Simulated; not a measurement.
# Amorphous 61SiO₂-39Al₂O₃ (mol %): density of states by PBEsol, PBE, r²SCAN and HSE06

Amorphous 61SiO₂-39Al₂O₃ (mol %). The cell has 106 atoms. It was melted and quenched with a classical force field, then relaxed with PBE. The same atoms were then run with PBEsol, PBE, r²SCAN and HSE06, each at the Γ point alone. Each curve has its zero at its own highest filled level.

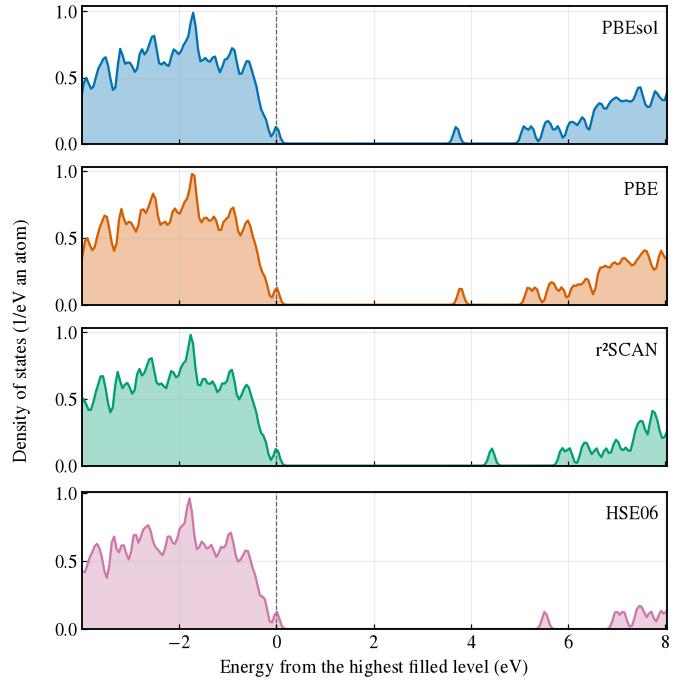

```
functional  gap (eV)
    PBEsol      3.70
       PBE      3.79
    r²SCAN      4.43
     HSE06      5.52
```

The lone PBEsol peak at 3.7 eV is a single level: the Γ point catches only the bottom of that band here and with the other functionals, and more k-points would fill the empty stretch above it. From PBEsol to HSE06 the gap grows by 1.82 eV, from 3.70 to 5.52 eV.

Values given without a source come from calculations.

What the underlying runs cost (SCF and DOS, Al22Si17O67, 106 atoms, k-mesh 1×1×1), all on 4 threads of Arm Neoverse V2, shared host:

| level | cutoff | wall time |
| --- | --- | --- |
| PBE | 420 eV | 24 s |
| HSE06 | 420 eV | 4.7 min |
| r2SCAN | 500 eV | 55 s |
| PBEsol | 420 eV | 23 s |
